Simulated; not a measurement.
**Atomic calculation for Ga⁺**

System: Ga⁺ (Z = 31, 30 electrons) in the configuration [Ar] 3d10 4s2.
Method: non-relativistic Kohn-Sham, exchange-only PBE, spin-polarised, spherical densities, point nucleus (the in-house radial solver).

## The input
```
Z 31
configuration [Ar] 3d10 4s2
relativity non-relativistic
functional pbe,
spin polarised
nucleus point
```

Energies in input and log are in hartree, lengths in bohr.

Hardware: 1 CPU thread, shared host.

## Output
```
1s      1   1.0000        -371.16553462
2s      1   1.0000         -45.54431702
2p      1   3.0000         -40.38575005
3s      1   1.0000          -5.52073587
3p      1   3.0000          -3.84828723
3d      1   5.0000          -0.98627816
4s      1   1.0000          -0.56087778
1s      2   1.0000        -371.16553462
2s      2   1.0000         -45.54431702
2p      2   3.0000         -40.38575005
3s      2   1.0000          -5.52073587
3p      2   3.0000          -3.84828723
3d      2   5.0000          -0.98627816
4s      2   1.0000          -0.56087778
Etot -1922.9230924110695
Ekin 1922.9230923614336
Encl -4596.820627820067
Eh 824.0135403894055
Exc -73.0390973418418
err 1.2878716863850996e-09
it 16
```

## Orbitals

```
orbital  occupation  energy (eV)  ⟨r⟩ (bohr)  outer maximum (bohr)
  1s up           1     −10099.9     0.04943                0.0326
1s down           1     −10099.9     0.04943                0.0326
  2s up           1      −1239.3      0.2216                 0.186
2s down           1      −1239.3      0.2216                 0.186
  2p up           3      −1099.0      0.1922                 0.148
2p down           3      −1099.0      0.1922                 0.148
  3s up           1     −150.227      0.6627                 0.573
3s down           1     −150.227      0.6627                 0.573
  3p up           3     −104.717      0.6841                 0.570
3p down           3     −104.717      0.6841                 0.570
  3d up           5      −26.838      0.8052                 0.532
3d down           5      −26.838      0.8052                 0.532
  4s up           1      −15.262       2.279                  1.88
4s down           1      −15.262       2.279                  1.88
```

## Slater integrals of the outer shells (hartree)

```csv
integral,value
"F0(4s,4s)",0.3966
"F0(4s,3d)",0.5078
"G2(4s,3d)",0.0502
"F0(4s,3p)",0.5153
"G1(4s,3p)",0.0283
"F0(4s,3s)",0.5164
"G0(4s,3s)",0.0206
"F0(3d,3d)",1.1596
"F2(3d,3d)",0.5326
"F4(3d,3d)",0.3306
"F0(3d,3p)",1.2315
"F2(3d,3p)",0.5787
"G1(3d,3p)",0.7114
"G3(3d,3p)",0.4325
"F0(3d,3s)",1.2478
"G2(3d,3s)",0.5367
"F0(3p,3p)",1.3220
"F2(3p,3p)",0.6599
"F0(3p,3s)",1.3399
"G1(3p,3s)",0.8852
```

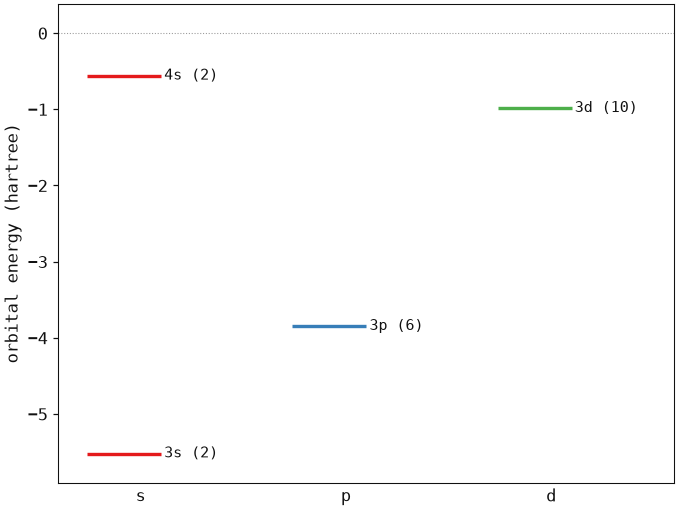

The outer levels are drawn by angular momentum (occupations in brackets). The highest occupied level is 4s at −0.561 hartree. The highest 3 occupied levels, from the top down, are 4s (−0.561 hartree), 3d (−0.986 hartree), 3p (−3.85 hartree).

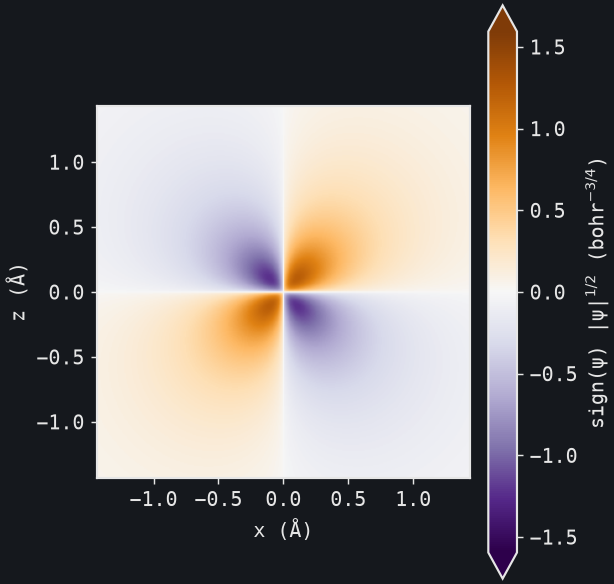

The 3d(xz) orbital. The radial function comes from the spherical calculation and is multiplied by a real spherical harmonic; the overall sign is chosen so that the largest lobe of P(r) is positive. In the xz plane through the nucleus, the colour gives the signed square root of ψ. (1 bohr = 0.529 Å.) It has the nodal planes xy and yz and no radial node. The maximum of P² lies at 0.532 bohr, ⟨r⟩ = 0.805 bohr, 90 % of the charge lies within 1.39 bohr, and the eigenvalue is −26.8 eV, with 10 electrons in the shell.

## Key numbers

| quantity | value |
| --- | --- |
| outcome | converged |
| total energy | −1922.9231 hartree |
| kinetic energy | 1922.9231 hartree |
| electron–nucleus energy | −4596.8206 hartree |
| Hartree energy | 824.013540 hartree |
| exchange–correlation energy | −73.039097 hartree |
| radius at density 0.001 e/bohr³ | 3.81 bohr |
| SCF iterations | 16 |

Run time: the run behind this took 0.26 s of wall time on one thread (processor not recorded).
